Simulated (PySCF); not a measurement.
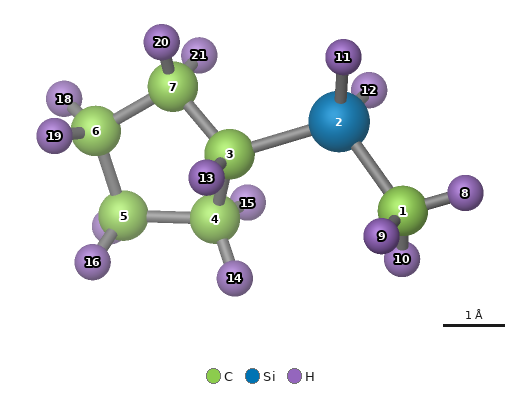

**Figure 1.** The input geometry (ball-and-stick view, seen at an oblique angle; atoms are numbered from 1 in the order of the input).

**Excited-state calculation of C6H14Si**

- system: C6H14Si, SMILES C[SiH2]C1CCCC1
- method: TDDFT PBE0/def2-SVPD, vertical, gas phase, core orbitals frozen in the response (PySCF 2.14.0)

The geometry comes from this level: GFN2-xTB.

**Input file**
```
{"job": {"kind": "uv", "xc": "PBE0", "basis": "def2-SVPD", "nstates": 6, "ntriplets": 2}, "charge": 0, "multiplicity": 1}
C      3.050547     0.537260     0.296419
Si     1.749750    -0.843811     0.335430
C      0.086102    -0.181845    -0.306891
C     -0.525016     0.948386     0.523570
C     -1.993855     1.006582     0.079485
C     -2.310944    -0.382607    -0.507290
C     -1.040332    -1.213936    -0.302753
H      4.012697     0.169183     0.637870
H      3.186476     0.928462    -0.707646
H      2.769828     1.367621     0.937531
H      2.180883    -1.960816    -0.517194
H      1.579198    -1.328241     1.713106
H      0.203041     0.180495    -1.334459
H     -0.014424     1.899130     0.374788
H     -0.468260     0.695872     1.584328
H     -2.131265     1.777902    -0.679384
H     -2.649015     1.248612     0.916062
H     -3.173416    -0.841662    -0.024995
H     -2.533489    -0.299744    -1.571929
H     -0.913589    -1.975087    -1.071521
H     -1.073837    -1.714814     0.666462
```

The first line tells a small driver script what to run in PySCF; the rest is the geometry in Å.

Run on 1 CPU thread, shared host.

Run as:
```bash
OMP_NUM_THREADS=1 python <driver script> task.json out
```

**Output**
```
coarse grid: 16824 points
cycle   1  E = -525.7787638917  dE =  4.760e-01  |g| = 4.611e-01  |ddm| = 6.637e+00
cycle   2  E = -525.7528023392  dE =  2.596e-02  |g| = 5.648e-01  |ddm| = 1.535e+00
cycle   3  E = -525.8377639847  dE = -8.496e-02  |g| = 4.905e-02  |ddm| = 8.373e-01
cycle   4  E = -525.8382363217  dE = -4.723e-04  |g| = 2.250e-02  |ddm| = 1.747e-01
cycle   5  E = -525.8383605357  dE = -1.242e-04  |g| = 6.001e-03  |ddm| = 4.068e-02
cycle   6  E = -525.8383703830  dE = -9.847e-06  |g| = 6.790e-04  |ddm| = 1.445e-02
final grid: 154384 points
cycle   7  E = -525.9105002242  dE = -4.971e-05  |g| = 9.181e-03  |ddm| = 2.035e-01
cycle   8  E = -525.9104855241  dE =  1.470e-05  |g| = 1.193e-02  |ddm| = 3.305e-02
cycle   9  E = -525.9105226941  dE = -3.717e-05  |g| = 5.719e-04  |ddm| = 1.814e-02
cycle  10  E = -525.9105227645  dE = -7.038e-08  |g| = 2.277e-04  |ddm| = 1.746e-03
cycle  11  E = -525.9105227777  dE = -1.320e-08  |g| = 5.021e-05  |ddm| = 3.876e-04
cycle  12  E = -525.9105227783  dE = -6.686e-10  |g| = 9.990e-06  |ddm| = 1.910e-04
```

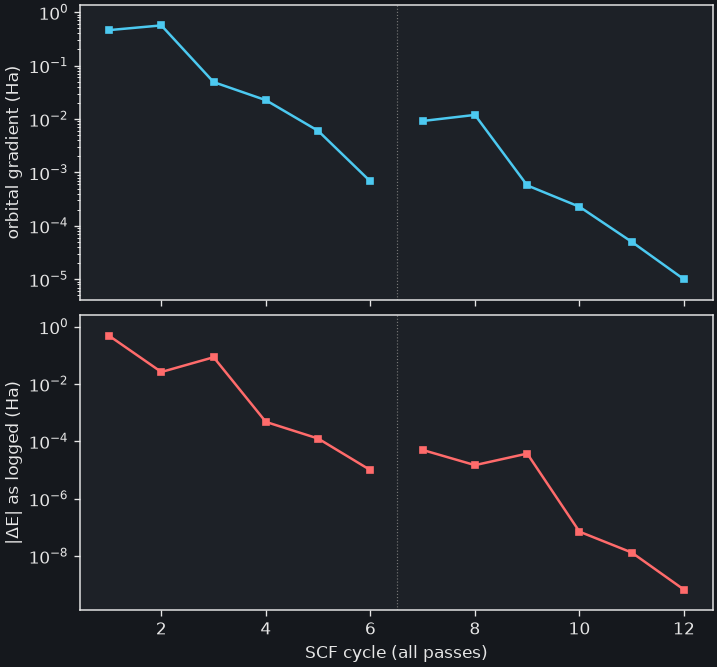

**Figure 2.** Convergence of the self-consistent field: orbital gradient and size of the energy change against the SCF cycle. The dotted line marks the change from a coarse to the final integration grid. The first 6 cycles use a coarse grid, the final grid takes over at cycle 7, and the field converges after 12 cycles in all.

```
converged SCF energy = -525.9105227783

Static polarisability (au): isotropic 96.110, principal 82.233 93.500 112.596

Singlet excitations
state   eV       nm        f      main configurations
  1   7.4816    165.7   0.01932   H->L 0.97
  2   7.6938    161.1   0.03274   H->L+1 0.97
  3   8.2210    150.8   0.03176   H->L+2 0.70, H->L+3 0.15, H-1->L 0.11
  4   8.2653    150.0   0.06698   H-1->L 0.75, H-1->L+1 0.10, H->L+2 0.09
  5   8.3112    149.2   0.01377   H-2->L 0.39, H->L+3 0.29, H-2->L+1 0.16
  6   8.3446    148.6   0.04662   H->L+3 0.50, H-2->L 0.21, H->L+2 0.12

Triplet excitations (Tamm-Dancoff, eV): 7.3116 7.3665
```

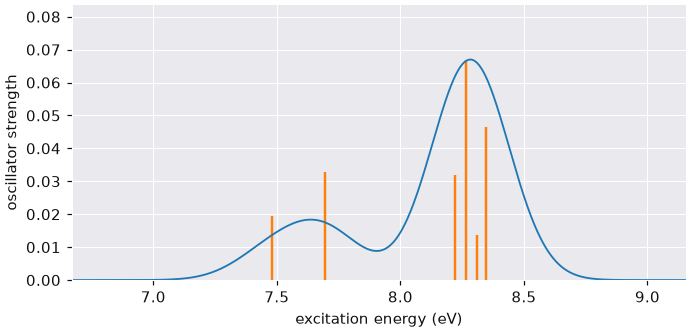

**Figure 3.** Computed excitations as sticks (degenerate states added up, dark ones marked on the axis), with a Gaussian envelope of 0.35 eV full width at half maximum, scaled to the tallest. Of the 6 states the lowest lies at 7.48 eV (f = 0.019); the strongest line is at 8.27 eV, or 150 nm (f = 0.067).

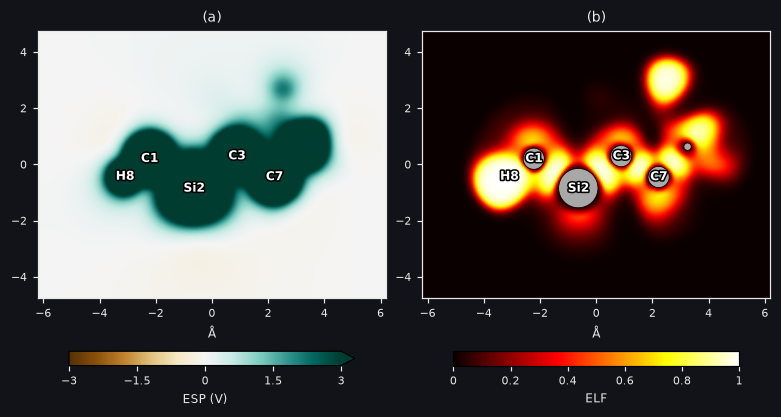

**Figure 4.** (a) electrostatic potential; (b) ELF on the plane of atoms Si2, C3 and C7. Grey discs, where drawn, cover atomic cores. C–C (1.53 Å): the ELF peaks at about 0.95 between the atoms (a covalent bond). C–Si (1.90 Å): the ELF peaks at about 0.95 between the atoms, which marks localised, shared-pair bonding. C–H (1.09 Å): the ELF climbs to about 1 towards the hydrogen, as it does in any bond to H (a covalent bond by its length). The potential has no marked negative region in this plane.

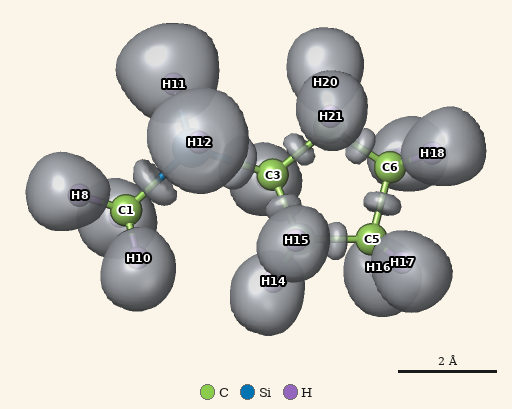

**Figure 5.** Isosurface of the ELF at 0.85 (grey), seen face on. Core shells and regions of very low density are left out. Along the contacts the grid gives the following. C–C (1.53 Å): the ELF peaks at about 0.95 between the atoms, which marks localised, shared-pair bonding. C–Si (1.90 Å): the ELF peaks at about 0.95 between the atoms, which marks localised, shared-pair bonding.

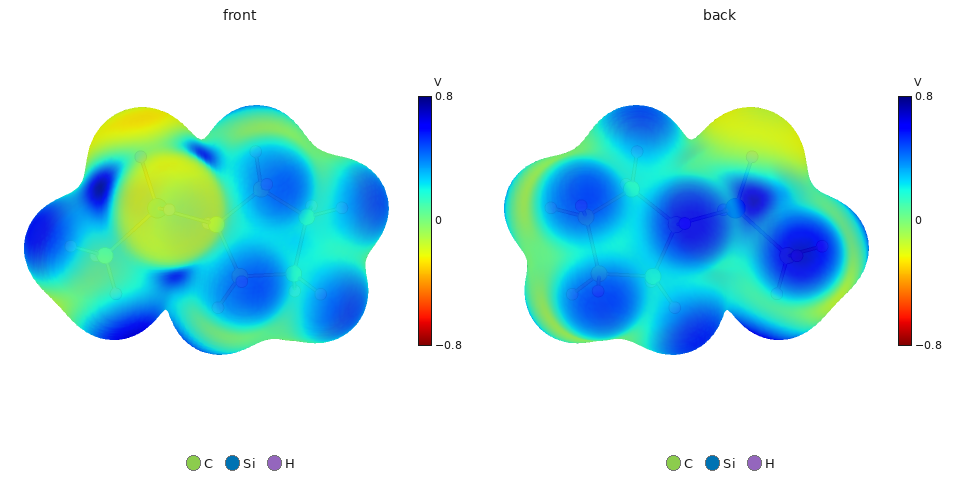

**Figure 6.** The molecular electrostatic potential painted on the density surface at 0.002 e/bohr³, seen at a tilt and from behind; red is negative and blue positive. A positive charge is drawn to the negative regions and a negative charge to the positive ones.

**Key numbers**

```tsv
quantity	value
outcome	converged
total energy	−525.910523 hartree
HOMO	−7.97 eV
LUMO	0.63 eV
dipole moment	0.68 D
mean polarisability	96.11 a.u.
lowest singlet excitation	7.48 eV
wall time	64 s
peak memory	1 GiB
```

Hardware: one thread of Arm Neoverse V1. The machine was shared with other jobs.
